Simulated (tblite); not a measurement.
**C4H6 (SMILES CC1C=C1) at IPEA1-xTB**

What is the vertical singlet–triplet gap of C4H6 at IPEA1-xTB? Input form: an ASE script.

The results are computed with tblite 0.8.0.

12 further runs of the same task are left out: 12 set aside as unsound or not needed.

## 1. The structure to begin with

C4H6 has 10 atoms, charge 0, and is taken as a singlet. SMILES: `CC1C=C1`. Geometry: relaxed at GFN2-xTB.

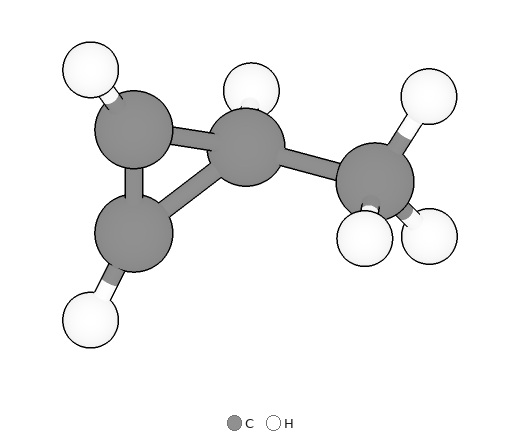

The structure, seen from a chosen angle (carbon grey, hydrogen white).

## 2. Energy and forces at IPEA1-xTB

Input file job.py:

```python
import json
import numpy as np
from ase import Atoms
from ase.units import Bohr
from tblite.ase import TBLite
from ase.units import kcal, mol as mol_
from ase.units import Debye

mol = Atoms(["C", "C", "C", "C", "H", "H", "H", "H", "H", "H"], positions=Bohr * np.array([
    [-1.806465, 1.241115, -1.010701],
    [-0.320894, -0.949096, 0.072773],
    [1.591338, -0.533904, 2.123258],
    [2.506722, -1.016616, -0.104162],
    [-2.315954, 0.871882, -2.970744],
    [-3.542367, 1.536725, 0.055520],
    [-0.694644, 2.969421, -0.939855],
    [-1.355784, -2.727026, 0.033335],
    [1.861248, -0.111721, 4.066615],
    [4.076820, -1.280781, -1.326002],
]))
start = mol.get_positions()

mol.calc = TBLite(
    method="IPEA1-xTB",
    charge=0,
    multiplicity=1,
    accuracy=0.1,
    spin_polarization=1.0,
)
print(f"E: {mol.get_potential_energy() / (kcal / mol_):.6f} kcal/mol")
print(f"Dipole: {np.linalg.norm(mol.get_dipole_moment()) / Debye:.4f} D")
print("Charges:", np.round(mol.get_charges(), 4))
print("Forces (eV/angstrom):")
for a, F in zip(mol, mol.get_forces()):
    print(f"{a.symbol:<2} {F[0]:11.6f} {F[1]:11.6f} {F[2]:11.6f}")
json.dump(dict(energy=mol.get_potential_energy(), forces=mol.get_forces().tolist(), dipole=mol.get_dipole_moment().tolist(), charges=mol.get_charges().tolist(),
               symbols=mol.get_chemical_symbols(), start=start.tolist(), final=mol.positions.tolist()), open("results.json", "w"))
```

Started as:

```console
$ python job.py
```

Log:

```text
------------------------------------------------------------
  cycle        total energy    energy error   density error
------------------------------------------------------------
      1     -12.88597005313  -1.3180876E+01   3.8650327E-01
      2     -12.89112161258  -5.1515594E-03   2.2668981E-01
      3     -12.88680755733   4.3140552E-03   2.8142322E-02
      4     -12.89176467849  -4.9571212E-03   4.0271410E-03
      5     -12.89191735067  -1.5267217E-04   1.1451581E-03
      6     -12.89193295960  -1.5608940E-05   2.4642429E-04
      7     -12.89193279247   1.6713826E-07   2.2075934E-04
      8     -12.89193326051  -4.6804502E-07   1.4577854E-05
      9     -12.89193326144  -9.2574126E-10   2.6168678E-06
     10     -12.89193326146  -2.1769253E-11   3.1469077E-07
------------------------------------------------------------

 total:                                   0.013 sec
E: -8089.810258 kcal/mol
Dipole: 0.4566 D
Charges: [-0.0709 -0.028  -0.041  -0.0409  0.0159  0.0158  0.0162  0.0189  0.057
  0.057 ]
Forces (eV/angstrom):
C     0.118146   -0.093785    0.066513
C    -0.261602   -0.020675   -0.096345
C    -0.080845    0.148678    0.465975
C     0.282426   -0.041474   -0.412687
H    -0.031853   -0.044207   -0.198644
H    -0.163977    0.027239    0.123158
H     0.071478    0.176549   -0.009073
H    -0.036767   -0.085835    0.003100
H     0.003926   -0.008643    0.143502
H     0.099069   -0.057847   -0.085500
```

It took 0.37 s on 1 thread of Intel Xeon at 2.70GHz, shared host.

## 3. The triplet at the same level

Input file script.py:

```python
import json
import numpy as np
from ase import Atoms
from ase.units import Bohr
from tblite.ase import TBLite
from ase.units import Debye

atoms = Atoms(["C", "C", "C", "C", "H", "H", "H", "H", "H", "H"], positions=Bohr * np.array([
    [-1.806465, 1.241115, -1.010701],
    [-0.320894, -0.949096, 0.072773],
    [1.591338, -0.533904, 2.123258],
    [2.506722, -1.016616, -0.104162],
    [-2.315954, 0.871882, -2.970744],
    [-3.542367, 1.536725, 0.055520],
    [-0.694644, 2.969421, -0.939855],
    [-1.355784, -2.727026, 0.033335],
    [1.861248, -0.111721, 4.066615],
    [4.076820, -1.280781, -1.326002],
]))
start = atoms.get_positions()

atoms.calc = TBLite(
    method="IPEA1-xTB",
    charge=0,
    multiplicity=3,
    accuracy=0.1,
    spin_polarization=1.0,
    verbosity=0,
)
print(f"Energy: {atoms.get_potential_energy():.6f} eV")
print(f"Dipole: {np.linalg.norm(atoms.get_dipole_moment()) / Debye:.4f} D")
for a, q in zip(atoms, atoms.get_charges()):
    print(f"{a.symbol}{a.index + 1} {q:+.4f}")
print("Forces (eV/angstrom):")
for a, F in zip(atoms, atoms.get_forces()):
    print(f"{a.symbol:<2} {F[0]:11.6f} {F[1]:11.6f} {F[2]:11.6f}")
json.dump(dict(energy=atoms.get_potential_energy(), forces=atoms.get_forces().tolist(), dipole=atoms.get_dipole_moment().tolist(), charges=atoms.get_charges().tolist(),
               symbols=atoms.get_chemical_symbols(), start=start.tolist(), final=atoms.positions.tolist()), open("results.json", "w"))
```

Started as:

```console
$ python script.py
```

Log:

```text
Energy: -345.257976 eV
Dipole: 0.6498 D
C1 -0.0428
C2 -0.0091
C3 -0.0095
C4 -0.0095
H5 -0.0024
H6 -0.0024
H7 -0.0018
H8 +0.0336
H9 +0.0219
H10 +0.0219
Forces (eV/angstrom):
C    -0.307852    0.297555   -0.191544
C     2.542675    0.200103    1.006721
C    -4.659580    1.584070    7.946476
C     2.241882   -2.045002   -8.845789
H     0.070565   -0.111348   -0.021187
H     0.019180   -0.083810    0.100493
H     0.003240   -0.091725    0.022033
H     0.128155    0.221507    0.003547
H    -0.014180    0.013941   -0.024000
H    -0.024084    0.014709    0.003250
```

It took 0.37 s on 1 thread of Intel Xeon at 2.70GHz, shared host.

## 4. What came out

Level: IPEA1-xTB.

| quantity | value |
| --- | --- |
| singlet: total energy | -12.89193 Eh |
| singlet: dipole moment | 0.46 D |
| singlet: largest force on an atom | 0.502 eV/Å |
| triplet: total energy | -12.68800 Eh |
| triplet: dipole moment | 0.65 D |
| triplet: largest force on an atom | 9.352 eV/Å |
| vertical energy of the triplet above the singlet | 5.549 eV |

**Reading.** At this shape the triplet lies 5.55 eV (128 kcal/mol) above the singlet. The largest force (singlet) is 0.50 eV/Å: the shape isn't a stationary point for this species at this level. Mulliken charges (singlet) run from -0.07 on C1 to +0.06 on H9.
